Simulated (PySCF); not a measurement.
Run report: C$_{3}$H$_{6}$OSi, geometry relaxation

C$_{3}$H$_{6}$OSi, SMILES [SiH3]OC1C=C1, computed with PBE0-D3(BJ)/def2-SVP geometry optimisation, gas phase (PySCF 2.14.0).

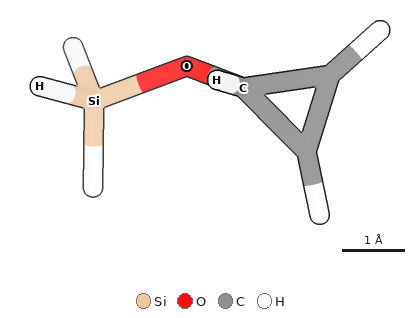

The starting structure (stick view, seen at a tilt). Bond lengths as drawn: C–C 1.30 to 1.49 Å, C–H 1.06 to 1.09 Å, C–O 1.41 Å, H–Si 1.44 to 1.49 Å and O–Si 1.64 Å.

### Input
```
{"job": {"xc": "PBE0", "basis": "def2-SVP", "d3": "d3bj", "grid": 1, "shake": 0.01, "kind": "geom"}, "charge": 0, "multiplicity": 1}
Si     1.755070     0.494010    -0.741960
O      0.391980     0.641890     0.154650
C     -0.891590     0.096920    -0.023860
C     -1.688000    -0.096210     1.184440
C     -1.220320    -1.188040     0.650000
H      1.493600     1.000530    -2.115450
H      2.634480     1.380970     0.011500
H      2.218760    -0.861650    -0.837370
H     -1.301180     0.364110    -0.961160
H     -2.280370     0.377020     1.966750
H     -1.074330    -2.235380     0.696810
```

The first line tells a small driver script what to run in PySCF; the rest is the geometry in Å.

Hardware: 1 CPU thread, shared host.

Launch command:
```bash
OMP_NUM_THREADS=1 python <driver script> task.json out
```

### The program's output
```
step   0  E = -481.98757386  max force = 0.028374
step   1  E = -481.99399374  max force = 0.010224
step   2  E = -481.99434102  max force = 0.003791
step   3  E = -481.99445821  max force = 0.002575
step   4  E = -481.99451759  max force = 0.001005
step   5  E = -481.99454943  max force = 0.001393
step   6  E = -481.99455591  max force = 0.000922
step   7  E = -481.99456108  max force = 0.000430
optimisation converged
```

### Trajectory as extended XYZ (Å, eV, eV/Å), 8 frames, from step=0 to step=7
```
11
Properties=species:S:1:pos:R:3:forces:R:3 step=0 energy=-13115.54993
Si    1.7551    0.4940   -0.7420   -0.5804   1.0012  -0.2096
O     0.3920    0.6419    0.1547   -0.9726  -0.0449   0.4511
C    -0.8916    0.0969   -0.0239    1.3407  -0.5686   1.3393
C    -1.6880   -0.0962    1.1844   -0.6504   0.0102   0.2689
C    -1.2203   -1.1880    0.6500   -0.0461   1.1584  -0.1148
H     1.4936    1.0005   -2.1155    0.1476   0.0566  -0.2742
H     2.6345    1.3810    0.0115    0.7492   0.2173   0.0318
H     2.2188   -0.8617   -0.8374    0.5078  -1.1386  -0.0425
H    -1.3012    0.3641   -0.9612   -0.7473   0.4335  -1.4591
H    -2.2804    0.3770    1.9667    0.1186   0.0282   0.0070
H    -1.0743   -2.2354    0.6968    0.1328  -1.1532   0.0021
11
Properties=species:S:1:pos:R:3:forces:R:3 step=1 energy=-13115.72462
Si    1.5137    0.1995   -0.7156    0.0930  -0.2927  -0.0391
O     0.1351    0.2984    0.2100    0.1953   0.0950   0.1011
C    -1.0923   -0.3192   -0.0324   -0.3236   0.2504  -0.5257
C    -1.9906   -0.5542    1.1114    0.0215   0.1698   0.1663
C    -1.4309   -1.6116    0.5966    0.0179  -0.4296   0.0138
H     1.2801    0.6864   -2.1108   -0.0391   0.0119  -0.0111
H     2.5599    1.0348   -0.0661   -0.0759   0.0513   0.0421
H     2.0206   -1.2174   -0.7926   -0.0860   0.1317  -0.0118
H    -1.5105   -0.0353   -1.0271    0.2096  -0.1015   0.3185
H    -2.5944   -0.0922    1.8893   -0.0558  -0.0243  -0.0354
H    -1.2789   -2.6924    0.6285    0.0431   0.1381  -0.0185
11
Properties=species:S:1:pos:R:3:forces:R:3 step=2 energy=-13115.73407
Si    1.5067    0.1817   -0.7142    0.0370  -0.0637  -0.0382
O     0.1401    0.3095    0.2226    0.0248   0.1850   0.1100
C    -1.0941   -0.2945   -0.0311   -0.0279  -0.1035  -0.1506
C    -1.9980   -0.5538    1.1046    0.1509   0.0187   0.0740
C    -1.4033   -1.5991    0.5962   -0.1950  -0.0520  -0.0135
H     1.2584    0.6750   -2.1059   -0.0050  -0.0067  -0.0073
H     2.5518    1.0160   -0.0625   -0.0149   0.0156   0.0034
H     1.9853   -1.2365   -0.7963   -0.0244   0.0175  -0.0103
H    -1.4946   -0.0197   -1.0241    0.0612  -0.0176   0.0585
H    -2.6238   -0.1109    1.8760   -0.0394  -0.0122  -0.0175
H    -1.2166   -2.6709    0.6258    0.0327   0.0189  -0.0086
11
Properties=species:S:1:pos:R:3:forces:R:3 step=3 energy=-13115.73726
Si    1.5055    0.1807   -0.7116    0.0189   0.0511  -0.0405
O     0.1470    0.3230    0.2346   -0.0549  -0.0048   0.1209
C    -1.0817   -0.2955   -0.0272   -0.0058  -0.0599   0.0915
C    -1.9889   -0.5548    1.1069    0.1091  -0.0362  -0.0263
C    -1.4118   -1.6049    0.5872   -0.0398   0.1324   0.0033
H     1.2379    0.6523   -2.1080    0.0105  -0.0114  -0.0013
H     2.5427    1.0368   -0.0759    0.0202  -0.0067  -0.0182
H     1.9805   -1.2347   -0.7787    0.0202  -0.0468  -0.0054
H    -1.4688   -0.0165   -1.0172   -0.0727   0.0395  -0.1146
H    -2.6163   -0.1129    1.8777   -0.0347  -0.0080  -0.0194
H    -1.2342   -2.6767    0.6033    0.0289  -0.0494   0.0101
11
Properties=species:S:1:pos:R:3:forces:R:3 step=4 energy=-13115.73888
Si    1.5018    0.1796   -0.7077    0.0058   0.0143  -0.0324
O     0.1448    0.3305    0.2426   -0.0178   0.0223   0.0490
C    -1.0829   -0.2885   -0.0266    0.0080  -0.0473   0.0517
C    -1.9877   -0.5569    1.1060    0.0496  -0.0099   0.0090
C    -1.4045   -1.6013    0.5835   -0.0294   0.0402  -0.0194
H     1.2319    0.6403   -2.1073    0.0030  -0.0041   0.0008
H     2.5477    1.0350   -0.0854    0.0071  -0.0057  -0.0074
H     1.9712   -1.2398   -0.7689    0.0105  -0.0185   0.0025
H    -1.4718   -0.0068   -1.0178   -0.0288   0.0252  -0.0439
H    -2.6209   -0.1226    1.8766   -0.0243  -0.0046  -0.0185
H    -1.2178   -2.6726    0.5962    0.0163  -0.0118   0.0086
11
Properties=species:S:1:pos:R:3:forces:R:3 step=5 energy=-13115.73974
Si    1.4959    0.1767   -0.7041   -0.0128  -0.0252  -0.0019
O     0.1482    0.3497    0.2608   -0.0104   0.0083   0.0141
C    -1.0779   -0.2733   -0.0155    0.0153  -0.0116  -0.0717
C    -1.9893   -0.5638    1.1052    0.0119   0.0478   0.0623
C    -1.3924   -1.5957    0.5759    0.0216  -0.0511  -0.0430
H     1.2115    0.6093   -2.1095   -0.0074   0.0040   0.0039
H     2.5571    1.0367   -0.1149   -0.0036  -0.0014   0.0047
H     1.9568   -1.2482   -0.7454   -0.0005   0.0137   0.0083
H    -1.4648    0.0180   -1.0075   -0.0004  -0.0024   0.0247
H    -2.6411   -0.1470    1.8700   -0.0074   0.0002  -0.0085
H    -1.1922   -2.6655    0.5763   -0.0062   0.0177   0.0070
11
Properties=species:S:1:pos:R:3:forces:R:3 step=6 energy=-13115.73992
Si    1.4918    0.1744   -0.7012   -0.0023  -0.0111   0.0055
O     0.1449    0.3567    0.2637    0.0120   0.0069  -0.0474
C    -1.0784   -0.2692   -0.0187    0.0071   0.0132   0.0067
C    -1.9819   -0.5650    1.1067   -0.0175  -0.0171   0.0164
C    -1.3876   -1.5944    0.5684    0.0024  -0.0149  -0.0128
H     1.2040    0.5933   -2.1100   -0.0045   0.0025   0.0019
H     2.5528    1.0405   -0.1213    0.0010  -0.0003   0.0024
H     1.9529   -1.2504   -0.7279    0.0004   0.0090   0.0047
H    -1.4698    0.0271   -1.0074    0.0087   0.0028   0.0219
H    -2.6322   -0.1528    1.8752   -0.0015   0.0030  -0.0057
H    -1.1846   -2.6634    0.5636   -0.0058   0.0061   0.0065
11
Properties=species:S:1:pos:R:3:forces:R:3 step=7 energy=-13115.74006
Si    1.4925    0.1743   -0.7024    0.0000  -0.0049   0.0060
O     0.1452    0.3573    0.2610    0.0012   0.0014  -0.0221
C    -1.0787   -0.2687   -0.0178   -0.0001   0.0093   0.0040
C    -1.9814   -0.5661    1.1084    0.0009  -0.0113   0.0099
C    -1.3882   -1.5949    0.5674    0.0018  -0.0019  -0.0073
H     1.2040    0.5896   -2.1121   -0.0017   0.0005  -0.0001
H     2.5518    1.0434   -0.1236    0.0003   0.0001   0.0000
H     1.9565   -1.2493   -0.7242    0.0009   0.0027   0.0013
H    -1.4722    0.0295   -1.0046    0.0020   0.0024   0.0082
H    -2.6307   -0.1544    1.8779   -0.0029   0.0017  -0.0038
H    -1.1871   -2.6640    0.5610   -0.0025   0.0000   0.0040
```

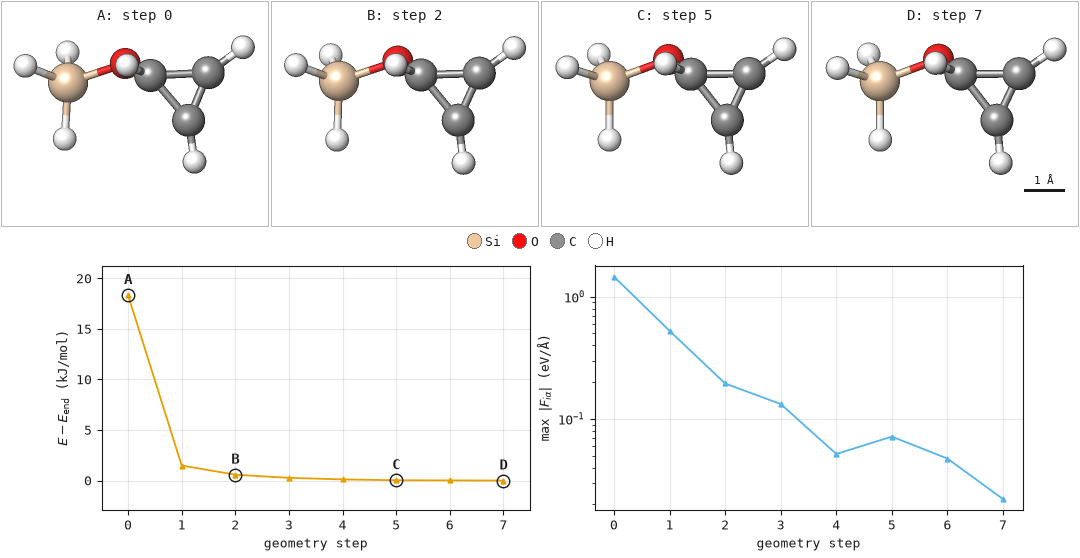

Frames of the relaxation (ball-and-stick view, seen at a tilt) above the curves, on which the letters mark them (steps are counted from 0).

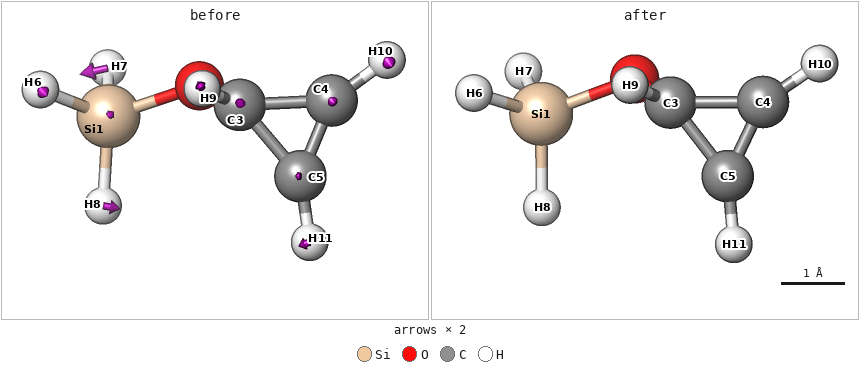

Before (left) and after (right) the relaxation, at one scale (ball-and-stick view, seen at a tilt). The pink arrows give the displacements, magnified 2 times. The atom that moves furthest after the best rigid fit is H7 (0.24 Å). By element the largest moves are H 0.24 Å, O 0.16 Å, C 0.07 Å, Si 0.06 Å. Distances before and after: Si1–H8 1.436 → 1.497 Å, C3–H9 1.057 → 1.103 Å, C5–H11 1.059 → 1.088 Å, Si1–H7 1.459 → 1.487 Å. Among the angles that change: Si1–O2–C3 130.9° → 122.8°, O2–Si1–H7 99.4° → 106.7°, H7–Si1–H8 114.4° → 109.9°. After 7 geometry steps the energy has fallen by 18.3 kJ/mol. Largest force component: 1.5 eV/Å at the start, 0.022 eV/Å at the end. (Atoms are counted from 1 in the order of the input.)

### Results in brief

- outcome: converged
- total energy: −481.994561 hartree
- dipole moment: 1.32 D
- point group: C1
- wall time: 23 s
- peak memory: 0.43 GiB

Hardware: one thread of Arm Neoverse V2. The machine was shared with other jobs.
